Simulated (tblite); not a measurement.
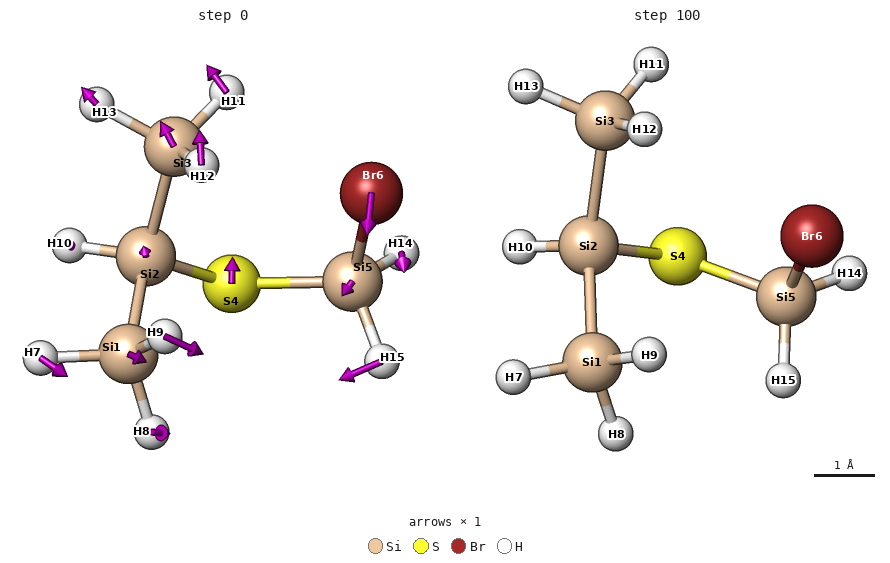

The structure of Si₄H₉SBr before (left) and after (right) a relaxation, at one scale. The purple arrows give the displacements, at their true length.

Style: ball-and-stick. Shown at a tilt.

Theory: GFN2-xTB geometry optimisation, gas phase (tblite). 

Q: Describe what moved and what it gained.

A: The largest moves after the best rigid fit, 0.81 Å, are those of Br6 and H15. Largest moves by element: H 0.81 Å, Br 0.81 Å, Si 0.50 Å, S 0.46 Å. Some distances before and after: Si3–Br6 3.416 → 3.976 Å, Si2–Si3 2.219 → 2.337 Å, Si1–Si2 2.224 → 2.332 Å, Si2–S4 2.125 → 2.229 Å. Among the angles between lasting bonds that change: Si1–Si2–Si3 107.2° → 121.4°, S4–Si2–H10 106.4° → 93.8°, H14–Si5–H15 106.2° → 116.0°. Among other motions, groups turn about Si2–S4 by about 30°. After 100 geometry steps the energy has fallen by 59.6 kJ/mol.

Cost: the GFN2-xTB geometry optimisation behind this (15 atoms in its input) took 2.1 s on one thread of Arm Neoverse N1, with a peak memory of 0.18 GiB. The host was shared, so the time is rough.
